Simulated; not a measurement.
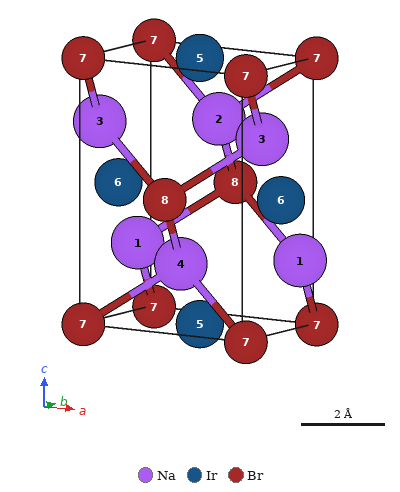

Fig. 1: The structure (ball-and-stick view of the cell of the calculation, seen at an oblique angle; atoms are numbered from 1 in the order of the input).

## Single-point calculation, with input and output: Na2IrBr

System: Na2IrBr (8 atoms in the cell).
Method: DFT, r2SCAN, plane waves, PAW, no spin polarisation.

The structure is a generated one, with these elements put on the sites of a known structure type; it need not be a known phase. Figures and captions count atoms from 1; the log counts them from 0 in places.

**Input file**
```yaml
crystal:
  lattice:
    - [4.09542464, 0.0, 0.0]
    - [0.0, 6.98053188, 0.0]
    - [0.0, -2.39287042, 6.67235234]
  atoms:
    - { symbol: Na, position: [0.02037, 0.76842, 0.25537] }
    - { symbol: Na, position: [0.52121, 0.76797, 0.75364] }
    - { symbol: Na, position: [0.02121, 0.23203, 0.74636] }
    - { symbol: Na, position: [0.52037, 0.23158, 0.24463] }
    - { symbol: Ir, position: [0.52013, 0.50073, 0.00034] }
    - { symbol: Ir, position: [0.02013, 0.49927, 0.49966] }
    - { symbol: Br, position: [0.02162, 0.99945, 0.99954] }
    - { symbol: Br, position: [0.52162, 0.00055, 0.50046] }
  symmetry: { tolerance: 0.0003 }
kpoints:
  mp_grid: { grid: [5, 3, 3], shift: [0, 0, 0] }
magnetization:
  spin_polarized: false
scf:
  occupations: { method: fermi_dirac, width: 0.0393 }
  n_extra_bands: 8
hamiltonian:
  pseudopotentials: { kind: paw }
  xc: r2scan
basis:
  ecutwfc: 500
output:
  forces: true
  stress: true
  eigenvalues: true
  write_density: true
  write_potential: true
  elf: true
  volumetric_format: npy
```

Machine: 1 thread of Intel Xeon (Granite Rapids), 192 GiB of memory available, shared host.

Launch command:
```bash
dft run input.yaml --threads 1 --pin off --max-ram 2560MiB --backend cpu --events-out ev --progress --plain --runs-dir out
```

**Output**
```
scf.n_extra_bands = 8 over 42 filled bands (N_el = 84.0): the run solves 50 bands
Engine: dft, x86_64-unknown-linux-gnu
Pseudopotentials: kind: paw
Pseudopotential: Na, paw, valence charge 9, recommended cutoff 500 eV (meta_gga), Na.paw
Pseudopotential: Ir, paw, valence charge 17, recommended cutoff 500 eV (meta_gga), Ir.paw
Pseudopotential: Br, paw, valence charge 7, recommended cutoff 500 eV (meta_gga), Br.paw
Functional definition: r2SCAN
  parameter k0 = 0.174
  parameter k1 = 0.065
  parameter a1 = 4.9479
  exchange = r2scan_x(k0 = k0, k1 = k1, a1 = a1)
  correlation = r2scan_c
Crystal: 8 atoms, lattice volume = 190.751 Å³
Basis set: ecut = 500 eV, 4863 PW (Γ), exchange–correlation on 120×216×216 points (64 copies of the dense FFT grid, shifted against one another)
Bands: 50, of which v1, the nominal top of the filled ones, is band 42 counted from 1 (41 counted from 0)
Symmetry: 2 space group operations
Space group: P21 (ITA 4), of the structure as read, at distance tolerance 1.7e-3 Å
k-points: 15 of 45 (time reversal used)
Non-local potential: Na, projectors of the file, l = 0: 3, l = 1: 2, l = 2: 1
Non-local potential: Ir, projectors of the file, l = 0: 3, l = 1: 2, l = 2: 2, l = 3: 1
Non-local potential: Br, projectors of the file, l = 0: 2, l = 1: 2, l = 2: 2
PAW form: soft (Blöchl's): semilocal exchange-correlation on the pseudo side does not see the compensation charge
PAW frozen core: Na, regenerated for the run's functional (the file was generated under x = pbe(κ = 0.804, μ = 0.2195149727645171), c = pbe(β = 0.06672455060314922))
PAW frozen core: Ir, regenerated for the run's functional (the file was generated under x = pbe(κ = 0.804, μ = 0.2195149727645171), c = pbe(β = 0.06672455060314922))
PAW frozen core: Br, regenerated for the run's functional (the file was generated under x = pbe(κ = 0.804, μ = 0.2195149727645171), c = pbe(β = 0.06672455060314922))
PAW one-centre angular grid: Na, 302 points (default); XC on 339 of its mesh's 2595 points in the sphere
PAW one-centre angular grid: Ir, 590 points (default); XC on 160 Gauss nodes
PAW one-centre angular grid: Br, 302 points (default); XC on 160 Gauss nodes
Initial density: superposition of atomic densities (neutral atoms: chi_scale 0, normalization atom), corrected by the library's trained network
Initial wavefunctions: pseudopotential atomic-orbital guess
Functional: x = r2scan, c = r2scan; τ floored in thin density (d = 2e-4 eV/Å³)
SCF iter   1: F=—  HF=-35434.809346 eV  |F-HF|=—  |Δ(HF+E_count)|=         —  Δρ=1.68e-2  dr2=5.10e-1  dr2_τ=1.05e-1  ethr=1.77e-3  ⟨swp⟩=6.9  Hψ=2721  notcnv=0  defer=4
preconditioner: auto → Kerker (q_TF=auto, 2.380 Å⁻¹)  [metal: Δε(μ)=0.028 eV  Ē_g=6.860 eV  σ=0.039 eV  W_gap=0.18  n_scr=40 (ndim 8)  ℏωp=16.1 eV  f_vac=0.003  D(μ)=15.44/eV (n_scr^D=178)]
SCF iter   2: F=—  HF=-35434.817056 eV  |F-HF|=—  |Δ(HF+E_count)|=   7.71e-3  Δρ=1.09e-2  dr2=8.78e-2  dr2_τ=3.33e-2  ethr=6.08e-4  ⟨swp⟩=2.0  Hψ=1100  notcnv=0  defer=21
SCF iter   3: F=—  HF=-35434.825447 eV  |F-HF|=—  |Δ(HF+E_count)|=   8.39e-3  Δρ=4.96e-3  dr2=5.52e-2  dr2_τ=2.36e-3  ethr=1.05e-4  ⟨swp⟩=2.0  Hψ=789  notcnv=0  defer=21
SCF iter   4: F=—  HF=-35434.823567 eV  |F-HF|=—  |Δ(HF+E_count)|=   1.88e-3  Δρ=2.81e-3  dr2=1.36e-2  dr2_τ=1.22e-3  ethr=6.57e-5  ⟨swp⟩=2.0  Hψ=782  notcnv=0  defer=21
SCF iter   5: F=—  HF=-35434.823840 eV  |F-HF|=—  |Δ(HF+E_count)|=   2.73e-4  Δρ=1.45e-3  dr2=4.78e-3  dr2_τ=2.00e-4  ethr=1.62e-5  ⟨swp⟩=2.1  Hψ=835  notcnv=0  defer=21
SCF iter   6: F=—  HF=-35434.824242 eV  |F-HF|=—  |Δ(HF+E_count)|=   4.02e-4  Δρ=5.96e-4  dr2=1.03e-3  dr2_τ=8.99e-5  ethr=5.69e-6  ⟨swp⟩=2.0  Hψ=926  notcnv=0  defer=21
SCF iter   7: F=—  HF=-35434.824196 eV  |F-HF|=—  |Δ(HF+E_count)|=   4.54e-5  Δρ=3.50e-4  dr2=2.52e-4  dr2_τ=1.30e-5  ethr=1.23e-6  ⟨swp⟩=2.8  Hψ=1382  notcnv=0  defer=21
SCF iter   8: F=—  HF=-35434.824199 eV  |F-HF|=—  |Δ(HF+E_count)|=   2.66e-6  Δρ=1.63e-4  dr2=4.50e-5  dr2_τ=5.30e-6  ethr=3.00e-7  ⟨swp⟩=2.1  Hψ=899  notcnv=0  defer=21
SCF iter   9: F=—  HF=-35434.824137 eV  |F-HF|=—  |Δ(HF+E_count)|=   6.16e-5  Δρ=8.19e-5  dr2=9.92e-6  dr2_τ=1.15e-6  ethr=5.36e-8  ⟨swp⟩=2.2  Hψ=931  notcnv=0  defer=21
SCF iter  10: F=—  HF=-35434.824138 eV  |F-HF|=—  |Δ(HF+E_count)|=   4.73e-7  Δρ=3.61e-5  dr2=2.18e-6  dr2_τ=1.81e-7  ethr=1.18e-8  ⟨swp⟩=2.5  Hψ=1053  notcnv=0  defer=21
SCF iter  11: F=—  HF=-35434.824139 eV  |F-HF|=—  |Δ(HF+E_count)|=   9.00e-7  Δρ=1.43e-5  dr2=3.28e-7  dr2_τ=3.23e-8  ethr=2.60e-9  ⟨swp⟩=2.0  Hψ=957  notcnv=0  defer=21
SCF iter  12: F=-35434.824139 eV  HF=-35434.824139 eV  |F-HF|=1.05e-8  |Δ(HF+E_count)|=   8.88e-8  Δρ=5.44e-6  dr2=4.83e-8  dr2_τ=4.96e-9  ethr=1.19e-10  ⟨swp⟩=14.7  Hψ=4908  notcnv=0
SCF 1 converged in 12 iterations: F = -35434.824139 eV  dr2 = 4.83e-8
  greatest PAW one-centre occupation: 1.003 electrons in one spin orbital (limit 2), on the Ir atom at site 5 (counted from 0), in its partial waves of l = 1
```

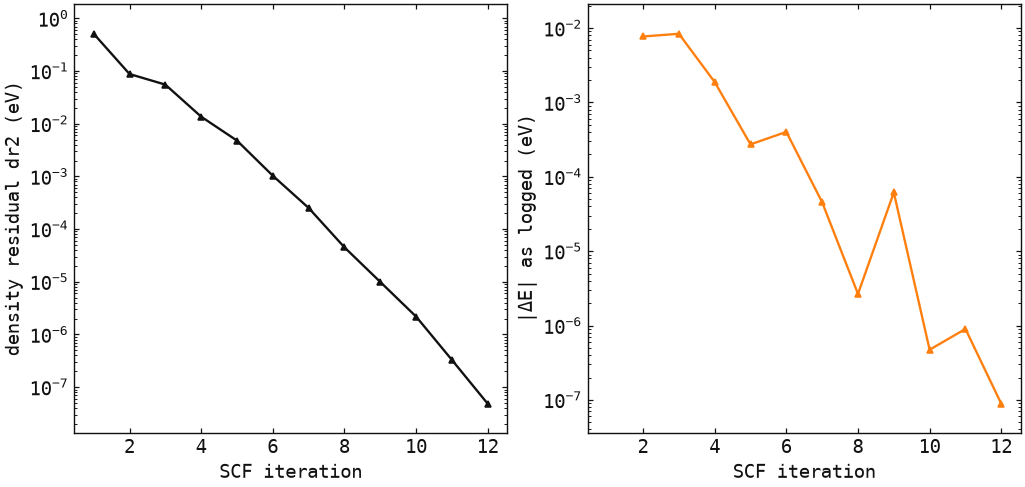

Fig. 2: Convergence of the self-consistent field: density residual dr2 and size of the energy change against the SCF iteration. The residual falls at every step.

```
SCF converged after 12 iterations
Free energy (F): -35434.824139 eV
Harris-Foulkes:  -35434.824139 eV  (|F-HF|=1.05e-8)
Internal energy: -35434.723611 eV  (E = F + TS)
E sigma→0 (E₀):  -35434.773875 eV
Entropy (-TS):   -0.100528 eV (-12.566 meV/atom)
Fermi energy:    5.212678 eV
--- Per-component energies (eV) ---
  E_band       = -1604.375705
  E_kinetic    = 2002.078274
  E_local      = -9945.222217  (includes V_loc(G=0)·N_el)
  E_nonlocal   = 763.252364
  E_hartree    = 3663.270598
  E_xc         = -1152.861379
  E_vxc        = -1107.512939  (∫ρ·V_xc dr)
  E_paw        = -24113.668035  (= ΣΔE_a)
  E_vpaw       = -716.346150  (= ΣTr[D̂ρ^β])
  E_aug_tail   = -0.000028  (compensation charges beyond the density's cutoff)
  E_vtau       = 72.824829  (kinetic-family band-sum trace: ∫τ·v_τ [+ j·A + Jᵃ·Aᵃ] dr)
  E_ewald      = -6650.517944
  E_core_change = -1.055244  (= ΣΔE_core)
  E_smearing   = -0.100528  (= −TS)
  E_closure    = -0.000000  (closes the sum)
  Σ components = -35434.824139   (vs F -35434.824139, Δ=0.00e0)
--- Forces (eV/Å), atoms counted from 1 ---
  atom   1  Na     0.00584407     0.04433465     0.05423879
  atom   2  Na    -0.00251291     0.03394314     0.06005725
  atom   3  Na    -0.00251291    -0.03394314    -0.06005725
  atom   4  Na     0.00584407    -0.04433465    -0.05423879
  atom   5  Ir     0.00599206    -0.00463817     0.00065728
  atom   6  Ir     0.00599206     0.00463817    -0.00065728
  atom   7  Br    -0.00931825    -0.01032294     0.00803856
  atom   8  Br    -0.00931825     0.01032294    -0.00803856
  max |Σ_I F_I| component: 9.92e-6 eV/Å
--- Stress (GPa, compression-positive) ---
       -2.190424      -0.000000      -0.000000
       -0.000000       4.732827       2.503237
       -0.000000       2.503243      -0.954419
  P = ⅓ Tr σ = 0.5293 GPa (5.293 kbar)
--- Band table (eV; the first three rows and the last of 15) ---
  k-point 0: bands = ["-86.7203", "-86.7202", "-47.8252", "-47.8246", "-47.8240", "-47.8235", "-43.1712", "-43.1701", "-43.1237", "-43.1200", "-42.8542", "-42.8541", "-18.2794", "-18.2759", "-18.2667", "-18.2567", "-18.2534", "-18.2530", "-18.2516", "-18.2505", "-18.2490", "-18.2480", "-18.2470", "-18.2454", "-9.9864", "-9.7512", "1.2676", "1.8513", "2.2510", "2.3277", "2.6872", "3.0715", "3.0780", "3.7777", "4.5488", "4.6086", "4.6415", "4.8861", "4.8929", "4.8999", "5.0318", "5.0753", "5.3471", "5.9626", "7.5515", "9.8309", "10.4902", "10.8623", "11.3809", "12.2896"]
  k-point 1: bands = ["-86.7202", "-86.7202", "-47.8252", "-47.8246", "-47.8240", "-47.8235", "-43.1709", "-43.1704", "-43.1227", "-43.1209", "-42.8542", "-42.8541", "-18.2763", "-18.2727", "-18.2654", "-18.2564", "-18.2558", "-18.2527", "-18.2526", "-18.2520", "-18.2504", "-18.2496", "-18.2472", "-18.2456", "-9.9291", "-9.8116", "1.5805", "1.7871", "2.0874", "2.3514", "2.7777", "2.9724", "3.0028", "3.6867", "4.5776", "4.6181", "4.7510", "4.9027", "4.9744", "5.0032", "5.0223", "5.0928", "5.1011", "5.1672", "9.1785", "9.5691", "10.1665", "11.3286", "11.6303", "12.3819"]
  k-point 2: bands = ["-86.7203", "-86.7202", "-47.8251", "-47.8247", "-47.8239", "-47.8236", "-43.1712", "-43.1701", "-43.1237", "-43.1200", "-42.8542", "-42.8541", "-18.2747", "-18.2731", "-18.2651", "-18.2596", "-18.2564", "-18.2544", "-18.2534", "-18.2497", "-18.2484", "-18.2480", "-18.2478", "-18.2462", "-9.9834", "-9.7511", "1.1358", "1.1943", "2.2214", "2.6696", "3.0538", "3.0596", "3.2655", "3.9605", "4.6135", "4.6472", "4.8080", "4.9357", "5.0695", "5.1087", "5.1338", "5.1789", "5.3552", "6.0038", "7.0829", "8.0886", "9.4239", "11.2479", "11.7358", "11.9298"]
  k-point 14: bands = ["-86.7202", "-86.7202", "-47.8248", "-47.8247", "-47.8236", "-47.8235", "-43.1730", "-43.1728", "-43.1220", "-43.1214", "-42.8541", "-42.8541", "-18.2720", "-18.2717", "-18.2672", "-18.2665", "-18.2577", "-18.2546", "-18.2545", "-18.2542", "-18.2539", "-18.2530", "-18.2497", "-18.2483", "-9.7824", "-9.7451", "1.3612", "1.4248", "2.2024", "2.2937", "2.4374", "2.7127", "3.7742", "4.0169", "4.5877", "4.5912", "4.8555", "4.9368", "4.9803", "4.9977", "5.2081", "5.2203", "5.3430", "5.8409", "7.8930", "8.4918", "10.3169", "10.4608", "11.1625", "11.5333"]
```

**File rho_z.tsv**
```
# z_ang	rho[e/angstrom^3]
# format = dft-planar-average/11
# lattice	4.095424640	0.000000000	0.000000000
# lattice	0.000000000	6.980531880	0.000000000
# lattice	0.000000000	-2.392870420	6.672352340
# sites	8
# site	11	0.083423800	4.752912988	1.703918617
# site	11	2.134576277	3.557476205	5.028551618
# site	11	0.086863957	-0.166249955	4.979976892
# site	11	2.131136120	1.031183682	1.632257553
# site	77	2.130153218	3.494548152	0.002268600
# site	77	0.082440898	2.289548518	3.333907570
# site	35	0.088543081	4.584922888	6.669283058
# site	35	2.136255401	-1.193696638	3.339245452
0.000000	6.548891e-1
0.131268	6.419747e-1
0.262535	5.998937e-1
0.393803	5.268157e-1
0.525070	4.306814e-1
0.656338	3.300379e-1
0.787605	2.449885e-1
0.918873	1.878826e-1
1.050141	1.651386e-1
1.181408	1.968626e-1
1.312676	3.102513e-1
1.443943	4.942684e-1
1.575211	6.863966e-1
1.706479	8.078714e-1
1.837746	8.078714e-1
1.969014	6.863966e-1
2.100281	4.942684e-1
2.231549	3.102513e-1
2.362816	1.968626e-1
2.494084	1.651386e-1
2.625352	1.878826e-1
2.756619	2.449885e-1
2.887887	3.300379e-1
3.019154	4.306814e-1
3.150422	5.268157e-1
3.281690	5.998937e-1
3.412957	6.419747e-1
3.544225	6.548891e-1
3.675492	6.409886e-1
3.806760	5.979194e-1
3.938027	5.241618e-1
4.069295	4.280291e-1
4.200563	3.280425e-1
4.331830	2.438596e-1
4.463098	1.873342e-1
4.594365	1.642764e-1
4.725633	1.952018e-1
4.856901	3.087412e-1
4.988168	4.942293e-1
5.119436	6.882303e-1
5.250703	8.108899e-1
5.381971	8.108899e-1
5.513238	6.882303e-1
5.644506	4.942293e-1
5.775774	3.087412e-1
5.907041	1.952018e-1
6.038309	1.642764e-1
6.169576	1.873342e-1
6.300844	2.438596e-1
6.432111	3.280425e-1
6.563379	4.280291e-1
6.694647	5.241618e-1
6.825914	5.979194e-1
6.957182	6.409886e-1
```

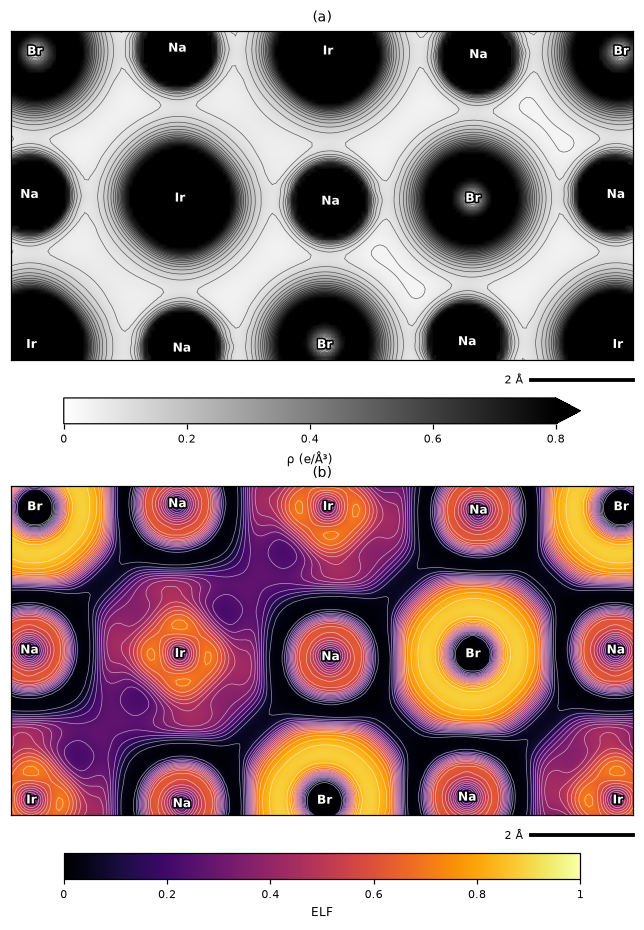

Fig. 3: (a) valence charge density (pseudo); (b) electron localisation function on the (111) plane of the conventional cell. The section cuts through Na, Ir and Br sites. Na–Br (2.80 Å): the density is about 0.18 e/Å³ at the midpoint; the ELF is about 0.55 at the midpoint (no shared pair; the contact is polar). Na–Ir (2.95 Å): ρ at the midpoint is about 0.17 e/Å³; the ELF is about 0.35 at the midpoint (no localised pair between them). Away from the nuclei the density in this plane falls to 0.04 e/Å³ at its lowest. The strong features right at Na and Ir lie inside the PAW spheres (semicore, d or f shells) and say nothing about bonding. The fields are those of the smooth PAW valence density.

**Key numbers**

| quantity | value |
| --- | --- |
| outcome | converged |
| space group (tolerance 0.01 Å) | P2₁ (4) |
| electrons treated | 84 |
| free energy | −35434.8241 eV |
| Fermi energy | 5.213 eV |
| pressure | 0.53 GPa |
| largest force (length of the vector) | 0.070 eV/Å |
| wall time | 23 s |
| peak memory | 0.82 GiB |

**Notes**

Settings chosen away from the usual ones: scf.n_extra_bands set to 8. Spin–orbit coupling is left out, which matters for Ir.
